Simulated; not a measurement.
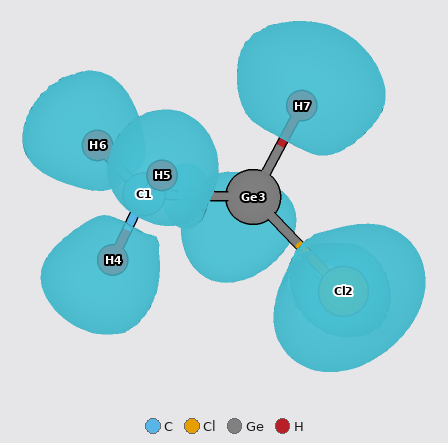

*CH4ClGe (doublet). Isosurface of the electron localisation function at 0.8 (cyan), seen at a tilt. Only the valence region is drawn (cores and ρ < 0.01 e/Å³ removed).*

Geometry: B3LYP-D3(BJ)/def2-SVP.

Method: isolated molecule in a Gaussian basis; Kohn-Sham density functional theory, functional PBE0.

```yaml
atoms:
  - { symbol: C, position_ang: [-0.0054, 0.3347, 0.5826] }
  - { symbol: Cl, position_ang: [-1.7374, -1.1733, -1.8585] }
  - { symbol: Ge, position_ang: [-1.8307, 0.2316, -0.1695] }
  - { symbol: H, position_ang: [0.3076, -0.6499, 0.9563] }
  - { symbol: H, position_ang: [0.6803, 0.6554, -0.2175] }
  - { symbol: H, position_ang: [0.0173, 1.0662, 1.4042] }
  - { symbol: H, position_ang: [-2.2684, 1.6020, -0.7808] }
```

### Where are the electrons localised?

At this value the surface marks out four regions around hydrogen nuclei, one lobe of the valence shell of C pointing towards Ge (polar bonds), one lobe on Ge, pointing away from the bonds (non-bonding electrons) and one region wrapped around Cl (its valence shell).

Values along some short contacts:
C–Ge (1.98 Å): the ELF peaks at about 0.90 in the valence shell of C, 0.7 Å from its nucleus, and is about 0.70 at the midpoint. Ge–Cl (2.20 Å): the ELF peaks at about 0.80 in the valence shell of Cl, 0.9 Å from its nucleus, and is about 0.70 at the midpoint.

The run behind this (7 atoms in its input) took 26 s of wall time on one thread of Intel Xeon at 2.5 GHz (Skylake/Cascade Lake). Command: `dft run input.yaml --threads 1 --pin off --max-ram 2610MiB --events-out events.jsonl --progress --plain --runs-dir runs`. The host was shared with other jobs. The program was a development build.
